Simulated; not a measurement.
# Ga2SbP: vibrations against volume, part 3 of 4

The task, for Ga2SbP: relax the cell, relax to small forces and stress and derive Grüneisen parameters.

DFT PBE, scalar-relativistic, plane waves, PAW. The steps go on from the part before. This is a trial structure built by rule; it need not be a known or stable form of this composition.

### Step 4. The relaxation

The input, input.yaml:

```yaml
crystal:
  lattice:
    - [2.0743396148, 1.197620535, 6.7943071328]
    - [-2.0743396148, 1.197620535, 6.7943071328]
    - [0.0, -2.39524107, 6.7943071328]
  atoms:
    - { symbol: Ga, position: [0.0074497249, 0.0074497249, 0.0074497249] }
    - { symbol: Ga, position: [0.4917439091, 0.4917439091, 0.4917439091] }
    - { symbol: Sb, position: [0.8757919721, 0.8757919721, 0.8757919721] }
    - { symbol: P, position: [0.3750144039, 0.3750144039, 0.3750144039] }
basis:
  ecutwfc: 420
kpoints:
  mp_grid: { grid: [12, 12, 12] }
hamiltonian:
  xc: pbe
scf:
  occupations: { method: gaussian, width: 0.1 }
output:
  forces: true
  stress: true
  eigenvalues: true
  write_density: true
  write_potential: true
  elf: true
  volumetric_format: npy
relax:
  adjacent_minimum: "off"
  f_tol: 0.005
  max_steps: 80
  cell: { stress_tol: 0.05 }
```

Command:

```bash
> dft run input.yaml --threads 2 --pin off --max-ram 6144MiB --backend cpu --events-out ev --progress --plain --runs-dir out
```

Log:

```text
Warning: RAYON_NUM_THREADS=2 ignored (pool sized by the plan → 2); use --threads N
basis.fft_grid_basis auto: the FFT boxes are laid along the combinations [[1, -1, 0], [0, 1, 0], [0, -1, 1]] of the cell's own vectors, 4.149, 7.204 and 4.149 Å long. The dense box has 30×50×30 points. Along the cell's own vectors, as sized, it would have 50×50×50, 2.78 times as many. Of the 6 symmetry operations that the crystal satisfies within crystal.symmetry.tolerance (time reversal apart; of a slab, those that keep its plane) the dense box along the cell's own vectors carries 6, and the one as laid loses 4 of those. basis.fft_grid_basis: typed keeps the cell's own vectors: state it where this run's energies or levels are differenced outside the engine with another run's, or held beside a run that keeps those vectors. Those combinations have planes normal to reciprocal vector 3, as the cell's own vectors have. Each planar average written beside output.write_density, output.write_potential has a row for each plane of the box: 30. The volumetric files lie along those combinations, not along the cell's own vectors: a cube or XSF file states them, and fields.json those of NumPy files.
Engine: dft, x86_64-unknown-linux-gnu
Pseudopotentials: kind: paw
Pseudopotential: Ga, paw, valence charge 13, recommended cutoff 420 eV (normal), Ga.paw
Pseudopotential: Sb, paw, valence charge 15, recommended cutoff 420 eV (normal), Sb.paw
Pseudopotential: P, paw, valence charge 5, recommended cutoff 420 eV (normal), P.paw
Functional definition: PBE
  parameter kappa = 0.804
  parameter beta = 0.06672455060314922
  exchange = pbe_x(kappa = kappa, mu = beta*pi^2/3)
  correlation = pbe_c(beta = beta)
Crystal: 4 atoms, lattice volume = 101.273 Å³
Basis set: ecut = 420 eV, 1943 PW (Γ), FFT grids on a1−a2, a2, −a2+a3, exchange–correlation on 60×100×60 points (8 copies of the dense FFT grid, shifted against one another)
Bands: 28, of which v1, the nominal top of the filled ones, is band 23 counted from 1 (22 counted from 0)
Symmetry: 6 space group operations
Space group: R3m (ITA 160), of the structure as read, at distance tolerance 4.7e-5 Å
k-points: 189 of 1728 (time reversal used)
Non-local potential: Ga, projectors of the file, l = 0: 2, l = 1: 2, l = 2: 3, l = 3: 1
Non-local potential: Sb, projectors of the file, l = 0: 2, l = 1: 2, l = 2: 2, l = 3: 2
Non-local potential: P, projectors of the file, l = 0: 2, l = 1: 2, l = 2: 2
PAW form: soft (Blöchl's): semilocal exchange-correlation on the pseudo side does not see the compensation charge
PAW one-centre angular grid: Ga, 590 points (default); XC on 64 Gauss nodes
PAW one-centre angular grid: Sb, 590 points (default); XC on 64 Gauss nodes
PAW one-centre angular grid: P, 110 points (default); XC on 64 Gauss nodes
Initial density: superposition of atomic densities (neutral atoms: chi_scale 0, normalization atom), corrected by the library's trained network
Initial wavefunctions: pseudopotential atomic-orbital guess
Functional: x = pbe(κ = 0.804, μ = 0.2195149727645171), c = pbe(β = 0.06672455060314922)
SCF iter   1: F=—  HF=-14807.066455 eV  |F-HF|=—  |Δ(HF+E_count)|=         —  Δρ=2.14e-3  dr2=1.85e-2  ethr=1.77e-3  ⟨swp⟩=6.3  Hψ=23949  notcnv=0
preconditioner: auto → Kerker (q_TF=auto, 2.392 Å⁻¹)  [metal: Δε(μ)=0.040 eV  Ē_g=13.684 eV  σ=0.100 eV  W_gap=0.22  n_scr=28 (ndim 8)  ℏωp=22.1 eV  f_vac=0.051  D(μ)=0.18/eV (n_scr^D=0)]
SCF iter   2: F=—  HF=-14807.061289 eV  |F-HF|=—  |Δ(HF+E_count)|=   5.17e-3  Δρ=1.29e-3  dr2=8.03e-3  ethr=4.02e-5  ⟨swp⟩=2.1  Hψ=9097  notcnv=0  defer=4
SCF iter   3: F=—  HF=-14807.060538 eV  |F-HF|=—  |Δ(HF+E_count)|=   7.51e-4  Δρ=1.06e-3  dr2=2.26e-3  ethr=1.75e-5  ⟨swp⟩=2.0  Hψ=8484  notcnv=0  defer=4
SCF iter   4: F=—  HF=-14807.059588 eV  |F-HF|=—  |Δ(HF+E_count)|=   9.49e-4  Δρ=4.39e-4  dr2=6.95e-4  ethr=4.91e-6  ⟨swp⟩=2.0  Hψ=8379  notcnv=0  defer=4
SCF iter   5: F=—  HF=-14807.059490 eV  |F-HF|=—  |Δ(HF+E_count)|=   9.81e-5  Δρ=1.88e-4  dr2=1.10e-4  ethr=1.51e-6  ⟨swp⟩=3.0  Hψ=8576  notcnv=0  defer=4
SCF iter   6: F=—  HF=-14807.059478 eV  |F-HF|=—  |Δ(HF+E_count)|=   1.26e-5  Δρ=1.05e-4  dr2=1.64e-5  ethr=2.40e-7  ⟨swp⟩=2.0  Hψ=6478  notcnv=0  defer=4
SCF iter   7: F=—  HF=-14807.059477 eV  |F-HF|=—  |Δ(HF+E_count)|=   4.01e-7  Δρ=4.82e-5  dr2=3.88e-6  ethr=3.57e-8  ⟨swp⟩=2.0  Hψ=7660  notcnv=0  defer=5
SCF iter   8: F=—  HF=-14807.059478 eV  |F-HF|=—  |Δ(HF+E_count)|=   4.05e-7  Δρ=3.06e-5  dr2=1.45e-6  ethr=8.43e-9  ⟨swp⟩=2.0  Hψ=8567  notcnv=0  defer=5
SCF iter   9: F=—  HF=-14807.059478 eV  |F-HF|=—  |Δ(HF+E_count)|=   9.71e-8  Δρ=1.33e-5  dr2=3.36e-7  ethr=3.16e-9  ⟨swp⟩=2.0  Hψ=8559  notcnv=0  defer=5
SCF iter  10: F=-14807.059478 eV  HF=-14807.059478 eV  |F-HF|=1.84e-8  |Δ(HF+E_count)|=   3.07e-7  Δρ=3.03e-6  dr2=2.03e-8  ethr=2.17e-10  ⟨swp⟩=14.7  Hψ=42391  notcnv=0
SCF 1 converged in 10 iterations: F = -14807.059478 eV  dr2 = 2.03e-8
relax step   1: F+E_penalty+E_count = -14807.05947814 eV  Δ(F+E_penalty+E_count) = +0.000e0 eV  max|allowed force component| = 8.065e-2 eV/Å  Δτ_max = 0.0000 Å  P = -0.097 GPa  Ω = 101.273 Å³  (10 SCF iters, dr2 threshold 1.00e-7 eV, accepted)
Crystal: 4 atoms, lattice volume = 101.063 Å³
Basis set: ecut = 420 eV, 1937 PW (Γ), FFT grids on a1−a2, a2, −a2+a3, exchange–correlation on 60×100×60 points (8 copies of the dense FFT grid, shifted against one another)
Initial density: handed on by an earlier stage of this run
Initial wavefunctions: those handed on with the density
iter 1 solved again at ethr=1.39e-6 eV; its pass at ethr=3.10e-3 eV (dr2=6.41e-4 eV) is discarded
SCF iter   1: F=—  HF=-14807.060064 eV  |F-HF|=—  |Δ(HF+E_count)|=         —  Δρ=9.82e-4  dr2=6.55e-4  ethr=1.39e-6  ⟨swp⟩=2.8  Hψ=28289  notcnv=0
preconditioner: auto → Kerker (q_TF=auto, 2.393 Å⁻¹)  [metal: Δε(μ)=0.025 eV  Ē_g=13.687 eV  σ=0.100 eV  W_gap=0.14  n_scr=28 (ndim 8)  ℏωp=22.2 eV  f_vac=0.045  D(μ)=0.19/eV (n_scr^D=0)]
SCF iter   2: F=—  HF=-14807.060004 eV  |F-HF|=—  |Δ(HF+E_count)|=   5.94e-5  Δρ=5.47e-4  dr2=3.33e-4  ethr=1.39e-6  ⟨swp⟩=1.1  Hψ=5310  notcnv=0
SCF iter   3: F=—  HF=-14807.059947 eV  |F-HF|=—  |Δ(HF+E_count)|=   5.71e-5  Δρ=1.19e-4  dr2=6.53e-5  ethr=7.24e-7  ⟨swp⟩=2.3  Hψ=6960  notcnv=0
SCF iter   4: F=—  HF=-14807.059940 eV  |F-HF|=—  |Δ(HF+E_count)|=   7.12e-6  Δρ=9.79e-5  dr2=2.20e-5  ethr=1.42e-7  ⟨swp⟩=2.0  Hψ=8828  notcnv=0
SCF iter   5: F=—  HF=-14807.059931 eV  |F-HF|=—  |Δ(HF+E_count)|=   8.91e-6  Δρ=3.94e-5  dr2=4.48e-6  ethr=4.77e-8  ⟨swp⟩=2.0  Hψ=8816  notcnv=0
SCF iter   6: F=-14807.059931 eV  HF=-14807.059931 eV  |F-HF|=1.18e-7  |Δ(HF+E_count)|=   6.01e-8  Δρ=1.23e-5  dr2=2.96e-7  ethr=8.70e-10  ⟨swp⟩=11.2  Hψ=43281  notcnv=0
SCF 2 converged in 6 iterations: F = -14807.059931 eV  dr2 = 2.96e-7
  Residual-converged pass: ⟨swp⟩=1.0  Hψ=6058  notcnv=0  max |occ|·‖R‖ = 7.1e-9 eV (tolerance 1.0e-8 eV)  dr2=2.96e-7  dr2_onsite=3.46e-8  max |Δocc| = 1.4e-10
relax step   2: F+E_penalty+E_count = -14807.05993128 eV  Δ(F+E_penalty+E_count) = -4.531e-4 eV  max|allowed force component| = 7.636e-2 eV/Å  Δτ_max = 0.0128 Å  P = +0.101 GPa  Ω = 101.063 Å³  energy of the carried Pulay correction = +4.568e-5 eV  (6 SCF iters, dr2 threshold 4.00e-7 eV, accepted)
Crystal: 4 atoms, lattice volume = 101.159 Å³
iter 1 solved again at ethr=2.13e-7 eV; its pass at ethr=3.10e-3 eV (dr2=9.80e-5 eV) is discarded
SCF iter   1: F=—  HF=-14807.060445 eV  |F-HF|=—  |Δ(HF+E_count)|=         —  Δρ=3.81e-4  dr2=1.01e-4  ethr=2.13e-7  ⟨swp⟩=3.0  Hψ=28132  notcnv=0
preconditioner: auto → Kerker (q_TF=auto, 2.392 Å⁻¹)  [metal: Δε(μ)=0.024 eV  Ē_g=13.681 eV  σ=0.100 eV  W_gap=0.14  n_scr=28 (ndim 8)  ℏωp=22.2 eV  f_vac=0.046  D(μ)=0.20/eV (n_scr^D=0)]
SCF iter   2: F=—  HF=-14807.060435 eV  |F-HF|=—  |Δ(HF+E_count)|=   1.00e-5  Δρ=2.17e-4  dr2=5.11e-5  ethr=2.13e-7  ⟨swp⟩=1.0  Hψ=5292  notcnv=0
SCF iter   3: F=—  HF=-14807.060427 eV  |F-HF|=—  |Δ(HF+E_count)|=   8.06e-6  Δρ=4.28e-5  dr2=8.28e-6  ethr=1.11e-7  ⟨swp⟩=2.1  Hψ=6029  notcnv=0
SCF iter   4: F=—  HF=-14807.060426 eV  |F-HF|=—  |Δ(HF+E_count)|=   6.42e-7  Δρ=3.68e-5  dr2=2.76e-6  ethr=1.80e-8  ⟨swp⟩=2.0  Hψ=8690  notcnv=0
SCF iter   5: F=—  HF=-14807.060425 eV  |F-HF|=—  |Δ(HF+E_count)|=   1.19e-6  Δρ=1.50e-5  dr2=6.57e-7  ethr=6.00e-9  ⟨swp⟩=2.0  Hψ=8701  notcnv=0
SCF iter   6: F=-14807.060425 eV  HF=-14807.060425 eV  |F-HF|=1.84e-8  |Δ(HF+E_count)|=   1.57e-8  Δρ=4.47e-6  dr2=4.46e-8  ethr=7.92e-10  ⟨swp⟩=12.0  Hψ=38824  notcnv=0
SCF 3 converged in 6 iterations: F = -14807.060425 eV  dr2 = 4.46e-8
relax step   3: F+E_penalty+E_count = -14807.06042468 eV  Δ(F+E_penalty+E_count) = -4.934e-4 eV  max|allowed force component| = 3.189e-3 eV/Å  Δτ_max = 0.0062 Å  P = +0.010 GPa  Ω = 101.159 Å³  energy of the carried Pulay correction = +2.475e-5 eV  (6 SCF iters, dr2 threshold 3.64e-7 eV, accepted)
Initial wavefunctions: pseudopotential atomic-orbital guess (no wavefunctions were taken with the density)
iter 1 solved again at ethr=4.75e-7 eV; its pass at ethr=3.10e-3 eV (dr2=2.18e-4 eV) is discarded
SCF iter   1: F=—  HF=-14807.060398 eV  |F-HF|=—  |Δ(HF+E_count)|=         —  Δρ=4.81e-6  dr2=4.85e-8  ethr=4.75e-7  ⟨swp⟩=3.3  Hψ=39028  notcnv=0
eigensolver tolerance schedule: the retry pair's looser diagonalisation over-reported the residual by 4502.00 of it (diagonalisation noise at 2.22 of the residual, at the tolerance the schedule requests for it); recorded, not acted on — ethr = c·dr2/N_el stays at c = 1.0e-1
preconditioner: auto → Kerker (q_TF=auto, 2.392 Å⁻¹)  [metal: Δε(μ)=0.017 eV  Ē_g=13.681 eV  σ=0.100 eV  W_gap=0.10  n_scr=28 (ndim 8)  ℏωp=22.2 eV  f_vac=0.045  D(μ)=0.20/eV (n_scr^D=0)]
SCF iter   2: F=—  HF=-14807.060397 eV  |F-HF|=—  |Δ(HF+E_count)|=   1.23e-6  Δρ=3.37e-6  dr2=2.91e-8  ethr=1.05e-10  ⟨swp⟩=3.8  Hψ=12130  notcnv=0
SCF iter   3: F=—  HF=-14807.060397 eV  |F-HF|=—  |Δ(HF+E_count)|=   1.96e-8  Δρ=2.34e-6  dr2=1.17e-8  ethr=6.33e-11  ⟨swp⟩=2.0  Hψ=8707  notcnv=0
SCF iter   4: F=—  HF=-14807.060397 eV  |F-HF|=—  |Δ(HF+E_count)|=  5.51e-10  Δρ=1.21e-6  dr2=4.82e-9  ethr=2.55e-11  ⟨swp⟩=2.0  Hψ=8279  notcnv=0
SCF iter   5: F=—  HF=-14807.060397 eV  |F-HF|=—  |Δ(HF+E_count)|=  8.33e-10  Δρ=6.60e-7  dr2=1.68e-9  ethr=1.05e-11  ⟨swp⟩=2.7  Hψ=8327  notcnv=0
SCF iter   6: F=—  HF=-14807.060397 eV  |F-HF|=—  |Δ(HF+E_count)|=  1.13e-10  Δρ=2.62e-7  dr2=2.02e-10  ethr=3.66e-12  ⟨swp⟩=2.3  Hψ=7319  notcnv=0
SCF iter   7: F=-14807.060397 eV  HF=-14807.060397 eV  |F-HF|=3.27e-11  |Δ(HF+E_count)|=  3.64e-11  Δρ=1.37e-7  dr2=3.21e-11  ethr=1.00e-12  ⟨swp⟩=7.1  Hψ=32843  notcnv=0
SCF 4 converged in 7 iterations: F = -14807.060397 eV  dr2 = 3.21e-11
relax step   4: F+E_penalty+E_count = -14807.06039711 eV  Δ(F+E_penalty+E_count) = +2.757e-5 eV  max|allowed force component| = 3.206e-3 eV/Å  Δτ_max = 0.0000 Å  P = +0.010 GPa  Ω = 101.159 Å³  stress off target by 1.29e-2 GPa  SCF on the basis re-selected at this cell (its energy is not comparable with the rows above)  (7 SCF iters)
basis re-selected at this cell: Δ(F+E_penalty+E_count) = +2.757e-5 eV, ΔP = +0.000 GPa vs the last step (what re-selecting the basis moved, of the pressure what is left beyond the Pulay correction that the steps carried, after the strain that the cell walked since its last selection, with what the two solves' SCF thresholds leave and, on support functions, any second-order correction that the steps lacked; it is no measure of the basis error at this ecutwfc). This SCF's stress stands 1.29e-2 GPa from its target on what of the cell is left free (relax.cell.stress_tol is 5.00e-2 GPa) and its largest allowed force component is 3.21e-3 eV/Å (relax.f_tol is 5.00e-3 eV/Å): within both
SCF converged after 7 iterations
Free energy (F): -14807.060397 eV
Harris-Foulkes:  -14807.060397 eV  (|F-HF|=3.27e-11)
Internal energy: -14807.059388 eV  (E = F + TS)
E sigma→0 (E₀):  -14807.059892 eV
Entropy (-TS):   -0.001009 eV (-0.252 meV/atom)
Fermi energy:    7.410079 eV
--- Per-component energies (eV) ---
  E_band       = -333.828019
  E_kinetic    = 506.774858
  E_local      = -6297.022186  (includes V_loc(G=0)·N_el)
  E_nonlocal   = 1245.940147
  E_hartree    = 2904.248397
  E_xc         = -336.782352
  E_vxc        = -271.252518  (∫ρ·V_xc dr)
  E_paw        = -9123.575106  (= ΣΔE_a)
  E_vpaw       = -1326.764739  (= ΣTr[D̂ρ^β])
  E_aug_tail   = -0.000220  (compensation charges beyond the density's cutoff)
  E_ewald      = -3706.642924
  E_smearing   = -0.001009  (= −TS)
  E_closure    = -0.000000  (closes the sum)
  Σ components = -14807.060397   (vs F -14807.060397, Δ=0.00e0)
--- Forces (eV/Å), atoms counted from 1 ---
  atom   1  Ga    -0.00000000    -0.00000000    -0.00054360
  atom   2  Ga     0.00000000    -0.00000000     0.00320537
  atom   3  Sb    -0.00000000     0.00000000    -0.00012910
  atom   4  P      0.00000000     0.00000000    -0.00253329
  max |Σ_I F_I| component: 6.14e-7 eV/Å
--- Stress (GPa, compression-positive) ---
        0.008216       0.000000       0.000000
        0.000000       0.008216       0.000000
        0.000000       0.000000       0.012926
  P = ⅓ Tr σ = 0.0098 GPa (0.098 kbar)
--- Band table (eV; the first three rows and the last of 189) ---
  k-point 0: bands = ["-21.2694", "-21.2649", "-21.2649", "-21.2418", "-21.2418", "-7.9919", "-7.9562", "-7.9562", "-7.9138", "-7.9138", "-7.5919", "-7.5510", "-7.5510", "-7.4973", "-7.4973", "-4.7714", "-2.9261", "0.6710", "5.5204", "5.5204", "6.7135", "6.8997", "7.4796", "7.4796", "8.5886", "10.2327", "10.2327", "10.4377"]
  k-point 1: bands = ["-21.2691", "-21.2650", "-21.2647", "-21.2418", "-21.2414", "-7.9917", "-7.9574", "-7.9550", "-7.9143", "-7.9135", "-7.5911", "-7.5528", "-7.5497", "-7.4981", "-7.4974", "-4.7060", "-2.8725", "0.7058", "4.8921", "5.4336", "6.4425", "6.7013", "7.2738", "7.5699", "9.1499", "10.1735", "10.4842", "10.6898"]
  k-point 2: bands = ["-21.2685", "-21.2653", "-21.2642", "-21.2420", "-21.2405", "-7.9919", "-7.9598", "-7.9518", "-7.9156", "-7.9125", "-7.5893", "-7.5573", "-7.5464", "-7.5003", "-7.4977", "-4.5142", "-2.7188", "0.7854", "3.9578", "5.2192", "5.2287", "6.3302", "6.8308", "8.3029", "9.5174", "10.1439", "10.8843", "11.0776"]
  k-point 188: bands = ["-21.2694", "-21.2649", "-21.2649", "-21.2418", "-21.2418", "-7.9917", "-7.9560", "-7.9560", "-7.9135", "-7.9135", "-7.5926", "-7.5514", "-7.5514", "-7.4973", "-7.4973", "-4.4110", "-3.6880", "2.8998", "3.1789", "5.6098", "5.6098", "7.1564", "7.1564", "7.4190", "9.2679", "10.8586", "10.8586", "11.4254"]
--- Relaxed structure (3 steps of the walk, 3 accepted, 1 SCFs on fresh bases) ---
  F+E_penalty+E_count = -14807.06039711 eV   max|allowed force component| = 3.206e-3 eV/Å   (the final SCF, on the basis selected at the relaxed cell)
  cell:  # Å, volume = 101.1592 Å³
    - [2.072895780363734, 1.1967869367950406, 6.79609882820737]
    - [-2.072895780363734, 1.1967869367950406, 6.79609882820737]
    - [-2.174150096230192e-19, -2.393573873590081, 6.79609882820737]
  atoms:
    - { symbol: Ga, position: [0.0071136276175059404, 0.0071136276175059404, 0.0071136276175059404] }
    - { symbol: Ga, position: [0.49208832422407867, 0.49208832422407867, 0.49208832422407867] }
    - { symbol: Sb, position: [0.8754672562000432, 0.8754672562000432, 0.8754672562000432] }
    - { symbol: P, position: [0.3753308019583721, 0.3753308019583721, 0.3753308019583721] }
```

It took 2 min on 2 threads of Intel Xeon Platinum 8175M at 2.50GHz (Skylake/Cascade Lake), shared host; peak memory 0.79 GiB.

Relaxation path:

| step | E - E(step 1) (eV/cell) | largest force component (eV/Å) | pressure (GPa) | volume (Å³) |
| --- | --- | --- | --- | --- |
| 1 | 0.0000 | 0.0806 | -0.10 | 101.27 |
| 2 | -0.0005 | 0.0764 | 0.10 | 101.06 |
| 3 | -0.0009 | 0.0032 | 0.01 | 101.16 |
| 4 | -0.0009 | 0.0032 | 0.01 | 101.16 |

Step 1 is the start. Step 4 repeats the geometry before it on a plane-wave basis chosen anew for that cell, so its energy need not be comparable with the rows above.

Lengths and angles in the start's conventional setting:

|  | before | after | change |
| --- | --- | --- | --- |
| a (Å) | 4.149 | 4.146 | -0.1 % |
| b (Å) | 4.149 | 4.146 | -0.1 % |
| c (Å) | 20.383 | 20.388 | 0.0 % |
| volume (Å³/atom) | 25.32 | 25.29 | -0.1 % |
| shortest distance (Å) | 2.379 | 2.380 | +0.1 % |
| space group (0.01 Å) | R3m | R3m | same |

The run keeps the 6 symmetry operations of the start, so it could not have lowered the symmetry.

The maps below are laid out on this run's own conventional cell (a, b, c = 4.146, 4.146, 20.388 Å).

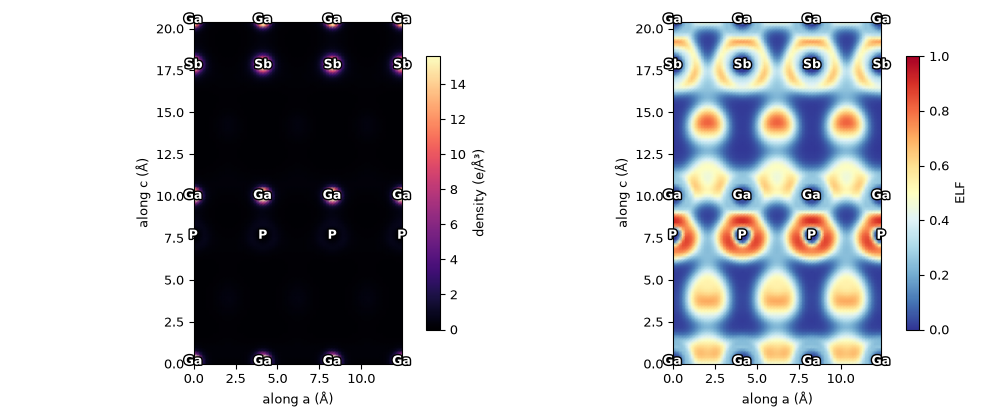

Density (left) and ELF (right) in a lattice plane of the grid's cell (edges 4.15 and 20.39 Å, at 0.000 of the third edge), which holds Ga and Sb and P. Only atoms in the plane are labelled; the density scale stops at 15.59 e/Å³. Both are smooth fields of the valence electrons: close to the nuclei they are not physical.

Maxima of ELF outside the ion cores: 0.91 on the P–Ga line, 0.8 Å from P; 0.72 on the Ga–Sb line, 1.3 Å from Ga; 0.72 on the Sb–Ga line, 1.3 Å from Sb.

The cell was built by a swap of As by Sb in Ga2AsP; it need not be the stable form of this composition.

(Continued in part 4 of 4.)
